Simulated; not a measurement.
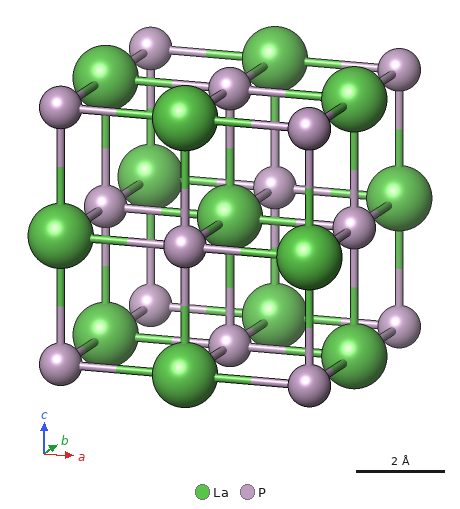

This is solid LaP (built on the rocksalt type). A ball-and-stick model of the conventional cell (4 times the calculation's cell), seen slightly off an axis. Lengths and directions refer to the drawn axes.

These are results of an electronic-structure code, DFT HSE06, scalar-relativistic, plane waves, PAW, not measurements. (plane-wave cutoff 420 eV; k-point mesh 6 × 6 × 6; occupations gaussian; smearing width 0.05 eV; no spin polarisation)

Now this is done to it. All lengths are scaled by −0.7 % (volume −2.0 %), the atoms keeping their fractional coordinates. No relaxation follows.

Question: What is the effect?

Answer: Among the bonded contacts that change: La–P 3.022 → 3.002 Å. The space group stays Fm-3m (No. 225). It costs 3.5 meV per atom. The pressure goes from 0.2 to 1.8 GPa. All forces vanish by symmetry. The gap on the k-mesh: 0.11 eV before, 0.05 eV after.

Timing: two timed runs behind this (HSE06 single point; inputs of 2 atoms) needed 17 s of wall time each, on 4 threads of Arm Neoverse V1. The hosts were shared, so the times are rough. The program was a development build.
